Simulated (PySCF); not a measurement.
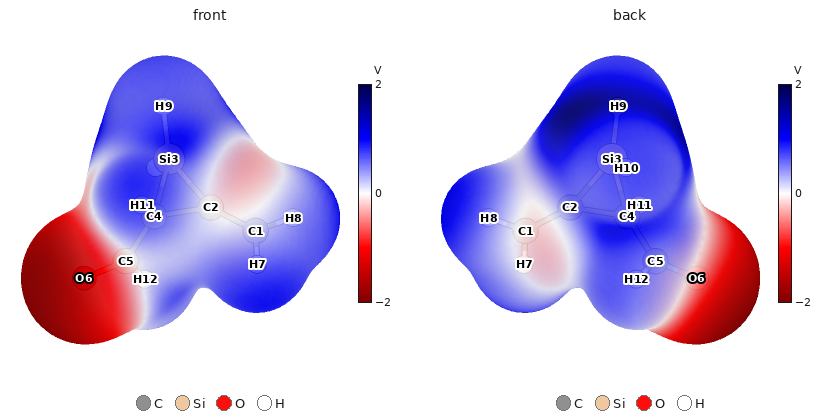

The picture shows: C₄H₆OSi (SMILES C=C1[SiH2][C@H]1C=O). The molecular electrostatic potential painted on the density surface at 0.002 e/bohr³, seen from the front and from behind; red is negative and blue positive.

Geometry: GFN2-xTB.

Computed with PySCF, PBE0/pcSseg-1, SCF density, gas phase, non-relativistic.

The calculation's input:

```
{"job": {"kind": "nmr", "xc": "PBE0", "basis": "pcSseg-1"}, "charge": 0, "multiplicity": 1}
C      1.962453    -0.258149    -0.351031
C      0.796292     0.240651    -0.003037
Si    -0.466841     1.580200     0.130763
C     -0.467822    -0.319729     0.590062
C     -1.319259    -1.180324    -0.201610
O     -2.195438    -1.895711     0.227686
H      2.196029    -1.303897    -0.209799
H      2.739021     0.352346    -0.783703
H     -0.432390     2.485337     1.264469
H     -1.225424     1.973724    -1.041543
H     -0.452550    -0.567289     1.646045
H     -1.132875    -1.107845    -1.294329
```

Launched as:

```sh
OMP_NUM_THREADS=1 python probes_run.py task.json out
```

Question: Describe the electrostatic potential map.

Answer: The most negative region (about −1.9 V) lies over O6, the most positive (about +1.7 V) over Si3. O6 is a likely acceptor of a hydrogen bond.

Question: How polar is the molecule by this calculation?

Answer: Its dipole moment is 3.95 D.

Run time: the PBE0/pcSseg-1 NMR shielding run behind this (12 atoms in its input) took 33 s of wall time on one thread of Arm Neoverse N1, with a peak memory of 0.67 GiB. The host was shared with other jobs, which can slow a run.
